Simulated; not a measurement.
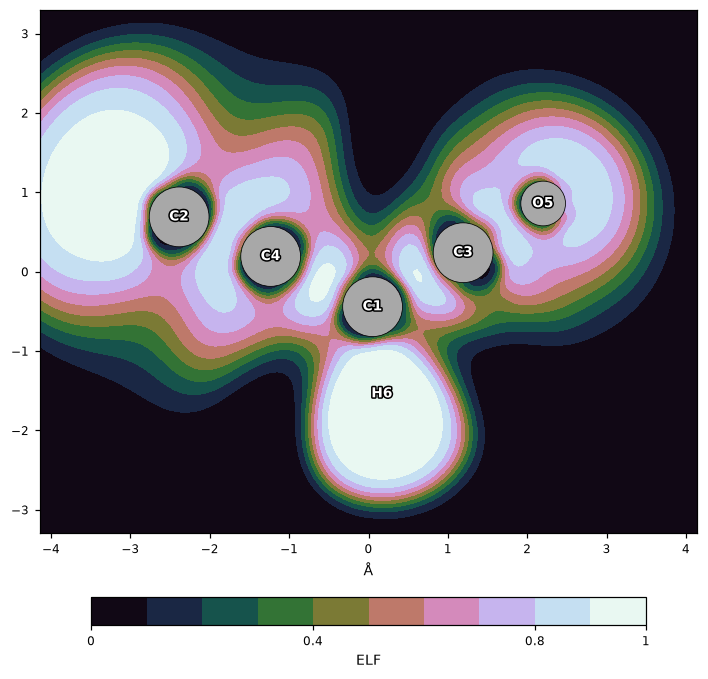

C4HO (charge −1). Electron localisation function on the molecular plane. Grey discs cover the atomic cores.

Geometry: r2SCAN-D4/def2-SVPD.

All numbers below come from an electronic-structure code, isolated molecule in a Gaussian basis; Kohn-Sham density functional theory, functional PBE0.

```csv
atom,x (Å),y (Å),z (Å)
C,0.5057,0.9858,-0.7731
C,1.4853,0.0502,1.5480
C,-0.6324,0.5783,-1.3233
C,1.0011,0.4670,0.4662
O,-1.6490,0.2048,-1.8012
H,1.0401,1.7592,-1.3505
```

Q: What does the map show?

A: The plane passes through C, O and H nuclei. C–O (1.18 Å): the ELF peaks at about 0.85 between the atoms; a short, multiple covalent bond. C–C (1.26 Å): the ELF peaks at about 0.90 between the atoms: a multiple bond. C–H (1.10 Å): the ELF climbs to about 1 towards the hydrogen, as it does in any bond to H; an ordinary covalent bond to hydrogen. C–C (1.33 Å): the ELF peaks at about 0.90 between the atoms (a multiple bond). C–C (1.43 Å): the ELF peaks at about 0.95 between the atoms (a covalent bond). The ELF also peaks beside O5 and C2, away from the bonds: lone-pair regions.

The run behind this (6 atoms in its input) took 3.6 s on 2 threads of Arm Neoverse V1. Launch command: `dft run input.yaml --threads 2 --pin off --max-ram 4350MiB --events-out events.jsonl --progress --plain --runs-dir runs`. The host was shared, so the time is rough. The program was a development build.
